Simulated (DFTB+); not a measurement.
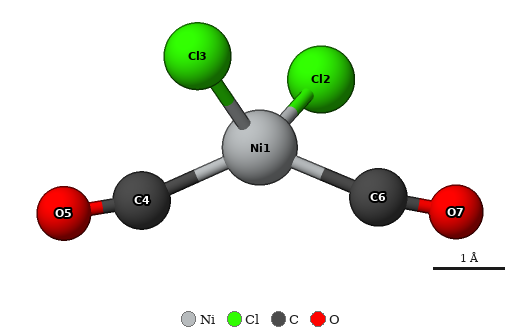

Figure 1. The structure as given in the input (ball-and-stick view, seen on its broad side; atoms are numbered from 1 in the order of the input). Sticks mark near contacts. Bond lengths as drawn: Cl–Ni 2.12 Å, C–Ni 1.85 Å and C–O 1.13 Å.

## Geometry relaxation of C2Cl2NiO2 (part 1 of 3)

System: C2Cl2NiO2 (cis-NiCl2(CO)2), multiplicity 3, SMILES [O+]#[C-]->[Ni]([Cl])([Cl])<-[C-]#[O+].
Method: GFN1-xTB, R-SCC, dispersion built in (DFTB+ 25.1).

The geometry comes from this level: GFN2-xTB.

### Log
```
|  DFTB+ development version (commit: a23bfb2)

Reading input file 'dftb_in.hsd'
Parser version: 14

--------------------------------------------------------------------------------

Processed input in HSD format written to 'dftb_pin.hsd'

Starting initialization...
--------------------------------------------------------------------------------
OpenMP threads:              1
Chosen random seed:          247948685
Current stacksize:           unlimited
Mode:                        Geometry optimisation relaxation
Self consistent charges:     Yes
SCC-tolerance:                 0.100000E-07
Max. scc iterations:                    100
Shell resolved Hubbard:      Yes
Spin polarisation:           Yes
Nr. of up electrons:            23.000000
Nr. of down electrons:          21.000000
Periodic boundaries:         No
Electronic solver:           Relatively robust
Mixer:                       Broyden mixer
Mixing parameter:                  0.200000
Nr. of chrg. vec. in memory:            100
Max. SCC-cycles:                        100
Max. nr. of geometry steps:             200
tblite library version:      0.3.0
-> parametrization:          GFN1-xTB
-> repulsion:                Yes
-> dispersion:               Yes
-> halogen bonding:          Yes
-> electrostatics:           Yes
   -> isotropic:             Yes
   -> anisotropic:           No
   -> third-order:           Yes
Electronic temperature:              0.950045E-03 H      0.258520E-01 eV
Initial charges:             Set automatically (system chrg:   0.000E+00)
Included shells:            Ni:  d, s, p
                            Cl:  s, p, d
                             C:  s, p
                             O:  s, p
Spin coupling constants:     Ni  1(d)-1(d):   0.000000E+00
                             Ni  1(d)-2(s):   0.000000E+00
                             Ni  1(d)-3(p):   0.000000E+00
                             Ni  2(s)-1(d):   0.000000E+00
                             Ni  2(s)-2(s):   0.000000E+00
                             Ni  2(s)-3(p):   0.000000E+00
                             Ni  3(p)-1(d):   0.000000E+00
                             Ni  3(p)-2(s):   0.000000E+00
                             Ni  3(p)-3(p):   0.000000E+00
                             Cl  1(s)-1(s):   0.000000E+00
                             Cl  1(s)-2(p):   0.000000E+00
                             Cl  1(s)-3(d):   0.000000E+00
                             Cl  2(p)-1(s):   0.000000E+00
                             Cl  2(p)-2(p):   0.000000E+00
                             Cl  2(p)-3(d):   0.000000E+00
                             Cl  3(d)-1(s):   0.000000E+00
                             Cl  3(d)-2(p):   0.000000E+00
                             Cl  3(d)-3(d):   0.000000E+00
                             C   1(s)-1(s):   0.000000E+00
                             C   1(s)-2(p):   0.000000E+00
                             C   2(p)-1(s):   0.000000E+00
                             C   2(p)-2(p):   0.000000E+00
                             O   1(s)-1(s):   0.000000E+00
                             O   1(s)-2(p):   0.000000E+00
                             O   2(p)-1(s):   0.000000E+00
                             O   2(p)-2(p):   0.000000E+00
Extra options:
                             Mulliken analysis
                             Force calculation
Force type                   original

--------------------------------------------------------------------------------

***  Geometry step: 0

 iSCC Total electronic   Diff electronic      SCC error
    1   -0.25909575E+02    0.00000000E+00    0.72280461E+00
    2   -0.22624206E+02   -0.25909575E+02    0.15731793E+01
    3   -0.26294042E+02    0.32853695E+01    0.26240963E+00
    4   -0.26335767E+02   -0.36698357E+01    0.10733917E+00
    5   -0.26339572E+02   -0.41724973E-01    0.18916555E-01
    6   -0.26339742E+02   -0.38049933E-02    0.90851492E-02
    7   -0.26339707E+02   -0.17037577E-03    0.90428929E-02
    8   -0.26339751E+02    0.34485594E-04    0.13719101E-02
    9   -0.26339751E+02   -0.43722488E-04    0.83377776E-04
   10   -0.26339752E+02   -0.37612560E-06    0.66512616E-04
   11   -0.26339752E+02   -0.55008549E-08    0.31008992E-04
   12   -0.26339752E+02   -0.26442208E-08    0.72967437E-05
   13   -0.26339752E+02   -0.15269670E-08    0.74715781E-06
   14   -0.26339752E+02   -0.43232262E-09    0.49633939E-06
   15   -0.26339752E+02   -0.14161117E-10    0.10999500E-06
   16   -0.26339752E+02   -0.22154723E-10    0.81100628E-08

Total Energy:                      -26.1882924337 H         -712.6197 eV
Extrapolated to 0K:                -26.1882954052 H         -712.6198 eV
Total Mermin free energy:          -26.1882983767 H         -712.6199 eV
Force related energy:              -26.1882983767 H         -712.6199 eV

total energy  -2.6188298E+01 H       energy change -2.6188298E+01 H
gradient norm  1.5617596E-02 H/a0    max. gradient  7.0047521E-03 H/a0
step length    0.0000000E+00 a0      max. step      0.0000000E+00 a0

--------------------------------------------------------------------------------

***  Geometry step: 1

 iSCC Total electronic   Diff electronic      SCC error
    1   -0.26339543E+02    0.00000000E+00    0.33706492E-02
    2   -0.26339544E+02    0.20873801E-03    0.23517053E-02
    3   -0.26339544E+02   -0.89461611E-06    0.19435788E-02
    4   -0.26339544E+02   -0.16659307E-07    0.14774352E-03
    5   -0.26339544E+02   -0.14222934E-09    0.27519729E-04
    6   -0.26339544E+02   -0.74593025E-08    0.12691172E-04
    7   -0.26339544E+02    0.87894847E-09    0.64257038E-05
    8   -0.26339544E+02    0.10526691E-10    0.12002679E-05
    9   -0.26339544E+02   -0.42255976E-10    0.35408538E-07
   10   -0.26339544E+02   -0.70343731E-11    0.16280818E-07
   11   -0.26339544E+02   -0.42632564E-12    0.74192341E-09

Total Energy:                      -26.1885201881 H         -712.6259 eV
Extrapolated to 0K:                -26.1885231830 H         -712.6260 eV
Total Mermin free energy:          -26.1885261778 H         -712.6261 eV
Force related energy:              -26.1885261778 H         -712.6261 eV

total energy  -2.6188526E+01 H       energy change -2.2780113E-04 H
gradient norm  1.3816437E-02 H/a0    max. gradient  6.0289484E-03 H/a0
step length    1.5617596E-02 a0      max. step      7.0047521E-03 a0

--------------------------------------------------------------------------------

***  Geometry step: 2

 iSCC Total electronic   Diff electronic      SCC error
    1   -0.26347236E+02    0.00000000E+00    0.15974958E-01
    2   -0.26347271E+02   -0.76926178E-02    0.13498248E-01
    3   -0.26347276E+02   -0.34455239E-04    0.85131788E-02
    4   -0.26347274E+02   -0.49712226E-05    0.26313714E-02
    5   -0.26347278E+02    0.14506518E-05    0.38131115E-03
    6   -0.26347278E+02   -0.37622946E-05    0.10186424E-03
    7   -0.26347278E+02   -0.46640267E-07    0.48881124E-04
    8   -0.26347278E+02   -0.71861805E-09    0.71056544E-05
    9   -0.26347278E+02    0.57865890E-09    0.86818026E-06
   10   -0.26347278E+02   -0.22421887E-09    0.21036419E-06
   11   -0.26347278E+02    0.72084561E-11    0.65973933E-08

Total Energy:                      -26.1892632753 H         -712.6461 eV
Extrapolated to 0K:                -26.1892662498 H         -712.6462 eV
Total Mermin free energy:          -26.1892692242 H         -712.6463 eV
Force related energy:              -26.1892692242 H         -712.6463 eV

total energy  -2.6189269E+01 H       energy change -7.4304642E-04 H
gradient norm  2.0715930E-02 H/a0    max. gradient  1.1790148E-02 H/a0
step length    1.2833246E-01 a0      max. step      5.6479641E-02 a0

--------------------------------------------------------------------------------

***  Geometry step: 3

 iSCC Total electronic   Diff electronic      SCC error
    1   -0.26340124E+02    0.00000000E+00    0.14696585E-01
    2   -0.26340209E+02    0.71542718E-02    0.65099545E-02
    3   -0.26340218E+02   -0.85083327E-04    0.44931480E-02
    4   -0.26340220E+02   -0.87740763E-05    0.16455054E-02
    5   -0.26340220E+02   -0.26136789E-05    0.20330938E-03
    6   -0.26340220E+02   -0.28449900E-07    0.19937264E-04
    7   -0.26340220E+02   -0.10679720E-07    0.46846162E-05
    8   -0.26340220E+02   -0.69409722E-09    0.83957454E-06
    9   -0.26340220E+02    0.13874057E-09    0.53864687E-06
   10   -0.26340220E+02   -0.43662851E-11    0.23601114E-06
   11   -0.26340220E+02   -0.26183500E-11    0.75098709E-08

Total Energy:                      -26.1893441788 H         -712.6483 eV
Extrapolated to 0K:                -26.1893470681 H         -712.6484 eV
Total Mermin free energy:          -26.1893499574 H         -712.6485 eV
Force related energy:              -26.1893499574 H         -712.6485 eV

total energy  -2.6189350E+01 H       energy change -8.0733131E-05 H
gradient norm  1.4521457E-02 H/a0    max. gradient  7.5831339E-03 H/a0
step length    1.5891859E-02 a0      max. step      1.0053814E-02 a0

--------------------------------------------------------------------------------

***  Geometry step: 4

 iSCC Total electronic   Diff electronic      SCC error
    1   -0.26342455E+02    0.00000000E+00    0.50137787E-02
    2   -0.26342462E+02   -0.22351517E-02    0.26351669E-02
    3   -0.26342463E+02   -0.65528925E-05    0.20157897E-02
    4   -0.26342463E+02   -0.50602004E-06    0.61221167E-03
    5   -0.26342463E+02   -0.13473090E-06    0.50388973E-04
    6   -0.26342463E+02   -0.41479442E-07    0.11364039E-04
    7   -0.26342463E+02   -0.23731381E-08    0.71742706E-05
    8   -0.26342463E+02   -0.12174795E-09    0.44402441E-05
    9   -0.26342463E+02    0.12438051E-10    0.38276114E-06
   10   -0.26342463E+02    0.98729913E-11    0.45655066E-08

Total Energy:                      -26.1894100907 H         -712.6501 eV
Extrapolated to 0K:                -26.1894128624 H         -712.6502 eV
Total Mermin free energy:          -26.1894156340 H         -712.6503 eV
Force related energy:              -26.1894156340 H         -712.6503 eV

total energy  -2.6189416E+01 H       energy change -6.5676690E-05 H
gradient norm  6.1262614E-03 H/a0    max. gradient  2.8186299E-03 H/a0
step length    1.0769660E-02 a0      max. step      4.9443731E-03 a0

--------------------------------------------------------------------------------

***  Geometry step: 5

 iSCC Total electronic   Diff electronic      SCC error
    1   -0.26344071E+02    0.00000000E+00    0.12968162E-02
    2   -0.26344073E+02   -0.16086963E-02    0.96536583E-03
    3   -0.26344073E+02   -0.10973830E-05    0.70524759E-03
    4   -0.26344073E+02   -0.54657708E-07    0.17260554E-03
    5   -0.26344073E+02   -0.60136287E-08    0.40348841E-04
    6   -0.26344073E+02   -0.11850993E-07    0.99950620E-05
    7   -0.26344073E+02   -0.11062760E-08    0.57683346E-05
    8   -0.26344073E+02   -0.67824857E-10    0.61774544E-06
    9   -0.26344073E+02    0.53397287E-11    0.17447405E-06
   10   -0.26344073E+02    0.21884716E-11    0.15692053E-07
   11   -0.26344073E+02    0.50413007E-11    0.15838886E-09

Total Energy:                      -26.1894700095 H         -712.6517 eV
Extrapolated to 0K:                -26.1894725356 H         -712.6518 eV
Total Mermin free energy:          -26.1894750616 H         -712.6519 eV
Force related energy:              -26.1894750616 H         -712.6519 eV

total energy  -2.6189475E+01 H       energy change -5.9427595E-05 H
gradient norm  5.8423511E-03 H/a0    max. gradient  3.3700367E-03 H/a0
step length    1.2261406E-02 a0      max. step      4.8862327E-03 a0

--------------------------------------------------------------------------------

***  Geometry step: 6

 iSCC Total electronic   Diff electronic      SCC error
    1   -0.26346631E+02    0.00000000E+00    0.41826117E-02
    2   -0.26346632E+02   -0.25582838E-02    0.30252902E-02
    3   -0.26346632E+02   -0.12563273E-05    0.99496368E-03
    4   -0.26346632E+02   -0.29192417E-06    0.34019530E-03
    5   -0.26346632E+02   -0.26099045E-07    0.26197744E-04
    6   -0.26346632E+02   -0.15624209E-07    0.19735788E-04
    7   -0.26346632E+02   -0.11751489E-08    0.11068544E-04
    8   -0.26346632E+02    0.58932415E-10    0.33032106E-06
    9   -0.26346632E+02    0.38777870E-10    0.12491387E-06
   10   -0.26346632E+02   -0.38049563E-11    0.34167055E-07
   11   -0.26346632E+02    0.15276669E-12    0.56949467E-09

Total Energy:                      -26.1895964780 H         -712.6552 eV
Extrapolated to 0K:                -26.1895983538 H         -712.6552 eV
Total Mermin free energy:          -26.1896002297 H         -712.6553 eV
Force related energy:              -26.1896002297 H         -712.6553 eV

total energy  -2.6189600E+01 H       energy change -1.2516806E-04 H
gradient norm  1.0912823E-02 H/a0    max. gradient  5.9674849E-03 H/a0
step length    4.0246644E-02 a0      max. step      1.5711054E-02 a0

--------------------------------------------------------------------------------

***  Geometry step: 7

 iSCC Total electronic   Diff electronic      SCC error
    1   -0.26347145E+02    0.00000000E+00    0.94466342E-02
    2   -0.26347156E+02   -0.51238418E-03    0.56615735E-02
    3   -0.26347158E+02   -0.11466878E-04    0.30331808E-02
    4   -0.26347158E+02   -0.20339704E-05    0.12149015E-02
    5   -0.26347158E+02    0.10934238E-06    0.47785904E-04
    6   -0.26347158E+02   -0.12910222E-06    0.13129324E-04
    7   -0.26347158E+02   -0.21646223E-08    0.88422444E-05
    8   -0.26347158E+02   -0.23224089E-10    0.46124905E-05
    9   -0.26347158E+02    0.36525449E-10    0.36870392E-06
   10   -0.26347158E+02    0.40252246E-11    0.61613930E-07
   11   -0.26347158E+02   -0.30198066E-12    0.10508832E-08

Total Energy:                      -26.1896810914 H         -712.6575 eV
Extrapolated to 0K:                -26.1896824690 H         -712.6575 eV
Total Mermin free energy:          -26.1896838465 H         -712.6576 eV
Force related energy:              -26.1896838465 H         -712.6576 eV

total energy  -2.6189684E+01 H       energy change -8.3616791E-05 H
gradient norm  9.1448602E-03 H/a0    max. gradient  5.0198904E-03 H/a0
step length    4.4052761E-02 a0      max. step      1.8319769E-02 a0

--------------------------------------------------------------------------------

***  Geometry step: 8

 iSCC Total electronic   Diff electronic      SCC error
    1   -0.26346815E+02    0.00000000E+00    0.59841578E-02
    2   -0.26346825E+02    0.34295659E-03    0.33937120E-02
    3   -0.26346826E+02   -0.94704068E-05    0.22339602E-02
    4   -0.26346826E+02   -0.12521628E-05    0.87756236E-03
    5   -0.26346826E+02   -0.66399593E-07    0.16599812E-03
    6   -0.26346826E+02   -0.51474373E-07    0.11677736E-04
    7   -0.26346826E+02   -0.38018975E-08    0.18300230E-05
    8   -0.26346826E+02    0.21561419E-10    0.14752456E-05
    9   -0.26346826E+02    0.24748203E-10    0.94048540E-06
   10   -0.26346826E+02    0.19539925E-11    0.10415549E-06
   11   -0.26346826E+02    0.39790393E-12    0.98777519E-09

Total Energy:                      -26.1897107472 H         -712.6583 eV
Extrapolated to 0K:                -26.1897119406 H         -712.6583 eV
Total Mermin free energy:          -26.1897131339 H         -712.6584 eV
Force related energy:              -26.1897131339 H         -712.6584 eV

total energy  -2.6189713E+01 H       energy change -2.9287383E-05 H
gradient norm  5.5805653E-03 H/a0    max. gradient  3.0988252E-03 H/a0
step length    2.4064938E-02 a0      max. step      1.0376899E-02 a0

--------------------------------------------------------------------------------

***  Geometry step: 9

 iSCC Total electronic   Diff electronic      SCC error
    1   -0.26345537E+02    0.00000000E+00    0.38018667E-02
    2   -0.26345542E+02    0.12895553E-02    0.17991951E-02
    3   -0.26345543E+02   -0.56106050E-05    0.13016263E-02
    4   -0.26345543E+02   -0.46441781E-06    0.47977873E-03
    5   -0.26345543E+02   -0.13211497E-06    0.92011026E-04
    6   -0.26345543E+02   -0.80172100E-08    0.70218578E-05
    7   -0.26345543E+02   -0.10484449E-08    0.14009755E-05
    8   -0.26345543E+02    0.28773428E-10    0.43211397E-06
    9   -0.26345543E+02    0.13727686E-10    0.26957426E-06
   10   -0.26345543E+02   -0.11866064E-11    0.59861054E-07
   11   -0.26345543E+02   -0.12043699E-11    0.38919001E-09

Total Energy:                      -26.1897296240 H         -712.6588 eV
Extrapolated to 0K:                -26.1897307899 H         -712.6588 eV
Total Mermin free energy:          -26.1897319559 H         -712.6589 eV
Force related energy:              -26.1897319559 H         -712.6589 eV

total energy  -2.6189732E+01 H       energy change -1.8821989E-05 H
gradient norm  4.9941713E-03 H/a0    max. gradient  2.4744699E-03 H/a0
step length    1.1130364E-02 a0      max. step      4.8677518E-03 a0

--------------------------------------------------------------------------------

***  Geometry step: 10

 iSCC Total electronic   Diff electronic      SCC error
    1   -0.26344878E+02    0.00000000E+00    0.23090377E-02
    2   -0.26344878E+02    0.66519463E-03    0.43303545E-03
    3   -0.26344878E+02   -0.51088278E-06    0.33061881E-03
    4   -0.26344878E+02   -0.97527888E-08    0.82875469E-04
    5   -0.26344878E+02    0.41844324E-08    0.27769987E-04
    6   -0.26344878E+02   -0.45092392E-08    0.16353045E-05
    7   -0.26344878E+02   -0.28108715E-09    0.11584918E-05
    8   -0.26344878E+02   -0.21994850E-10    0.35488044E-06
    9   -0.26344878E+02   -0.30304648E-11    0.59322942E-07
   10   -0.26344878E+02   -0.20250468E-12    0.14149100E-07
   11   -0.26344878E+02    0.62883032E-12    0.17988722E-09

Total Energy:                      -26.1897561513 H         -712.6595 eV
Extrapolated to 0K:                -26.1897573782 H         -712.6596 eV
Total Mermin free energy:          -26.1897586051 H         -712.6596 eV
Force related energy:              -26.1897586051 H         -712.6596 eV

total energy  -2.6189759E+01 H       energy change -2.6649209E-05 H
gradient norm  6.6111940E-03 H/a0    max. gradient  3.0130134E-03 H/a0
step length    9.4103241E-03 a0      max. step      5.0175957E-03 a0

--------------------------------------------------------------------------------

***  Geometry step: 11
```

The DFTB+ run behind this (7 atoms in its input) needed 1.1 s on one thread of Intel Xeon Platinum 8488C (Sapphire Rapids). The command was `dftb+ > output.log`. The host was shared, so the time is rough.
